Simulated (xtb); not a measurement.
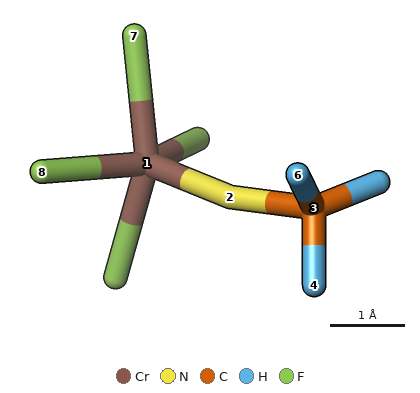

The input geometry (stick view, seen at a tilt; atoms are numbered from 1 in the order of the input). Sticks mark near contacts.

## Run report: CH3CrF4N, geometry relaxation (part 1 of 3)

CH3CrF4N (Cr(NMe)F4), SMILES C[N]=[Cr]([F])([F])([F])[F], computed with GFN2-xTB (xtb 6.7.1).

### Input (input.xyz)
```
10

Cr     0.02071000    -0.02509000    -1.26981000
N     -0.10705000     0.08245000     0.31812000
C      0.00831000    -0.04645000     1.69980000
H     -0.97753000     0.20132000     2.00577000
H      0.31786000    -0.96145000     2.04890000
H      0.66100000     0.76999000     2.04151000
F      1.74690000     0.01193000    -1.63097000
F      0.03813000     1.66032000    -1.73659000
F     -1.65930000    -0.00036000    -1.66627000
F      0.03266000    -1.66462000    -1.76023000
```

Run on 1 thread of AMD EPYC (Zen 5), 64 GiB of memory available, shared host.

Run as:
```bash
xtb input.xyz --gfn 2 --chrg 0 -o loose | tee out.txt
```

### Output
```
* xtb version 6.7.1
   ID    Z sym.   atoms
    1   24 Cr     1
    2    7 N      2
    3    6 C      3
    4    1 H      4-6
    5    9 F      7-10

           -------------------------------------------------
          |                Calculation Setup                |
           -------------------------------------------------

          program call               : xtb input.xyz --gfn 2 --chrg 0 -o loose
          coordinate file            : input.xyz
          omp threads                :                     1

           -------------------------------------------------
          |                 G F N 2 - x T B                 |
           -------------------------------------------------

      * Hamiltonian:
        H0-scaling (s, p, d)           1.850000    2.230000    2.230000
        zeta-weighting                 0.500000
      * Dispersion:
        s8                             2.700000
        a1                             0.520000
        a2                             5.000000
        s9                             5.000000
      * Repulsion:
        kExp                           1.500000    1.000000
        rExp                           1.000000
      * Coulomb:
        alpha                          2.000000
        third order                    shell-resolved
        anisotropic                    true
        a3                             3.000000
        a5                             4.000000
        cn-shift                       1.200000
        cn-exp                         4.000000
        max-rad                        5.000000

          ...................................................
          :                      SETUP                      :
          :.................................................:
          :  # basis functions                  37          :
          :  # atomic orbitals                  36          :
          :  # shells                           18          :
          :  # electrons                        46          :
          :  max. iterations                   250          :
          :  Hamiltonian                  GFN2-xTB          :
          :  restarted?                      false          :
          :  GBSA solvation                  false          :
          :  PC potential                    false          :
          :  electronic temp.          300.0000000     K    :
          :  accuracy                    1.0000000          :
          :  -> integral cutoff          0.2500000E+02      :
          :  -> integral neglect         0.1000000E-07      :
          :  -> SCF convergence          0.1000000E-05 Eh   :
          :  -> wf. convergence          0.1000000E-03 e    :
          :  Broyden damping             0.4000000          :
          :  net charge                          0          :
          :  unpaired electrons                  0          :
          ...................................................

 iter      E             dE          RMSdq      gap      omega  full diag
   1    -24.6700463 -0.246700E+02  0.170E+01    0.85       0.0  T
   2    -22.7634920  0.190655E+01  0.224E+01   10.54       1.0  T
   3    -26.3364964 -0.357300E+01  0.129E+01    4.56       1.0  T
   4    -27.5836918 -0.124720E+01  0.579E+00    3.19       1.0  T
   5    -27.8409108 -0.257219E+00  0.338E+00    2.38       1.0  T
   6    -27.8608889 -0.199781E-01  0.324E+00    2.31       1.0  T
   7    -27.7084879  0.152401E+00  0.523E+00    2.89       1.0  T
   8    -27.8586066 -0.150119E+00  0.153E+00    2.38       1.0  T
   9    -27.8809383 -0.223317E-01  0.741E-01    2.25       1.0  T
  10    -27.8858779 -0.493957E-02  0.267E-01    2.18       1.0  T
  11    -27.8868595 -0.981619E-03  0.411E-02    2.14       1.0  T
  12    -27.8867630  0.965524E-04  0.102E-01    2.13       1.0  T
  13    -27.8868566 -0.935990E-04  0.366E-02    2.14       1.0  T
  14    -27.8868700 -0.134521E-04  0.919E-03    2.15       3.4  T
  15    -27.8868698  0.205442E-06  0.882E-03    2.15       3.6  T
  16    -27.8868707 -0.910940E-06  0.254E-03    2.15      12.4  T
  17    -27.8868708 -0.730963E-07  0.427E-04    2.15      74.0  T
  18    -27.8868708 -0.113395E-08  0.357E-04    2.15      88.6  T

   *** convergence criteria satisfied after 18 iterations ***

         #    Occupation            Energy/Eh            Energy/eV
      -------------------------------------------------------------
         1        2.0000           -0.8837016             -24.0467
       ...           ...                  ...                  ...
        17        2.0000           -0.5214190             -14.1885
        18        2.0000           -0.5093811             -13.8610
        19        2.0000           -0.5076637             -13.8142
        20        2.0000           -0.5068802             -13.7929
        21        2.0000           -0.5014474             -13.6451
        22        2.0000           -0.4757798             -12.9466
        23        2.0000           -0.4713599             -12.8264 (HOMO)
        24                         -0.3924558             -10.6793 (LUMO)
        25                         -0.3434013              -9.3444
        26                         -0.3369051              -9.1677
        27                         -0.2974375              -8.0937
        28                         -0.0880752              -2.3966
       ...                                ...                  ...
        36                          0.8868624              24.1328
      -------------------------------------------------------------
                  HL-Gap            0.0789040 Eh            2.1471 eV
             Fermi-level           -0.4319079 Eh          -11.7528 eV

 SCC (total)                   0 d,  0 h,  0 min,  0.005 sec
 SCC setup                      ...        0 min,  0.000 sec (  1.098%)
 Dispersion                     ...        0 min,  0.000 sec (  0.696%)
 classical contributions        ...        0 min,  0.000 sec (  0.245%)
 integral evaluation            ...        0 min,  0.001 sec ( 12.197%)
 iterations                     ...        0 min,  0.003 sec ( 61.594%)
 molecular gradient             ...        0 min,  0.001 sec ( 23.182%)
 printout                       ...        0 min,  0.000 sec (  0.848%)

         :::::::::::::::::::::::::::::::::::::::::::::::::::::
         ::                     SUMMARY                     ::
         :::::::::::::::::::::::::::::::::::::::::::::::::::::
         :: total energy             -27.744407990705 Eh    ::
         :: gradient norm              0.118133301229 Eh/a0 ::
         :: HOMO-LUMO gap              2.147088283232 eV    ::
         ::.................................................::
         :: SCC energy               -27.886862853358 Eh    ::
         :: -> isotropic ES            0.106515369236 Eh    ::
         :: -> anisotropic ES         -0.007249454901 Eh    ::
         :: -> anisotropic XC          0.005056029623 Eh    ::
         :: -> dispersion             -0.005966481698 Eh    ::
         :: repulsion energy           0.142454862653 Eh    ::
         :: add. restraining           0.000000000000 Eh    ::
         :: total charge              -0.000000000000 e     ::
         :::::::::::::::::::::::::::::::::::::::::::::::::::::

      -----------------------------------------------------------
     |                   =====================                   |
     |                        A N C O P T                        |
     |                   =====================                   |
     |               Approximate Normal Coordinate               |
     |                Rational Function Optimizer                |
      -----------------------------------------------------------
      -----------------------------------------------------------
     |                   =====================                   |
     |                        A N C O P T                        |
     |                   =====================                   |
     |               Approximate Normal Coordinate               |
     |                Rational Function Optimizer                |
      -----------------------------------------------------------

          ...................................................
          :                      SETUP                      :
          :.................................................:
          :   optimization level             loose          :
          :   max. optcycles                   200          :
          :   ANC micro-cycles                  20          :
          :   degrees of freedom                24          :
          :.................................................:
          :   RF solver                   davidson          :
          :   write xtbopt.log                true          :
          :   linear?                        false          :
          :   energy convergence         0.5000000E-04 Eh   :
          :   grad. convergence          0.4000000E-02 Eh/α :
          :   maxmium RF displ.          1.0000000          :
          :   Hlow (freq-cutoff)         0.1000000E-01      :
          :   Hmax (freq-cutoff)         5.0000000          :
          :   S6 in model hess.         20.0000000          :
          ...................................................

generating ANC from exact Hessian ...
Using Lindh-Hessian (1995)
 Shifting diagonal of input Hessian by    8.3013644577251463E-003
 Lowest  eigenvalues of input Hessian
    0.000000    0.000000    0.000000    0.000000    0.000000    0.000000
    0.010000    0.011232    0.032535    0.067532    0.068061    0.071311
    0.078962    0.093281    0.101858    0.107100    0.145104    0.171905
 Highest eigenvalues
    1.133968    1.164354    1.411753    1.567627    1.640745    2.280430

........................................................................
.............................. CYCLE    1 ..............................
........................................................................

 iter      E             dE          RMSdq      gap      omega  full diag
   1    -27.8868708 -0.278869E+02  0.871E-05    2.15       0.0  T
   2    -27.8868708  0.172544E-08  0.364E-04    2.15      87.0  T
   3    -27.8868708 -0.182266E-08  0.995E-06    2.15    3178.1  T
     SCC iter.                  ...        0 min,  0.001 sec
     gradient                   ...        0 min,  0.001 sec
 * total energy  :   -27.7444080 Eh     change       -0.1562018E-08 Eh
   gradient norm :     0.1181343 Eh/α   predicted     0.0000000E+00 (-100.00%)
   displ. norm   :     0.1744936 α      lambda       -0.1301847E-01
   maximum displ.:     0.1036234 α      in ANC's #15, #6, #3, ...

........................................................................
.............................. CYCLE    2 ..............................
........................................................................

 iter      E             dE          RMSdq      gap      omega  full diag
   1    -27.8780630 -0.278781E+02  0.585E-01    2.16       0.0  T
   2    -27.8766965  0.136648E-02  0.388E-01    2.22       1.0  T
   3    -27.8665185  0.101781E-01  0.101E+00    2.04       1.0  T
   4    -27.8780397 -0.115212E-01  0.148E-01    2.18       1.0  T
   5    -27.8781832 -0.143531E-03  0.700E-02    2.15       1.0  T
   6    -27.8782423 -0.590832E-04  0.216E-02    2.16       1.5  T
   7    -27.8782452 -0.290339E-05  0.424E-03    2.16       7.5  T
   8    -27.8782453 -0.810245E-07  0.210E-03    2.16      15.1  T
   9    -27.8782453 -0.250147E-08  0.417E-04    2.16      75.9  T
  10    -27.8782453 -0.305214E-09  0.247E-04    2.16     127.9  T
     SCC iter.                  ...        0 min,  0.001 sec
     gradient                   ...        0 min,  0.001 sec
 * total energy  :   -27.7533800 Eh     change       -0.8971991E-02 Eh
   gradient norm :     0.0513667 Eh/α   predicted    -0.6707430E-02 ( -25.24%)
   displ. norm   :     0.1414619 α      lambda       -0.4539899E-02
   maximum displ.:     0.0850353 α      in ANC's #15, #3, #24, ...

........................................................................
.............................. CYCLE    3 ..............................
........................................................................
```

Cost: the xtb run behind this (10 atoms in its input) took 0.05 s of wall time on one thread of AMD EPYC 9R45 (Zen 5). The machine was shared, so the time is rough.
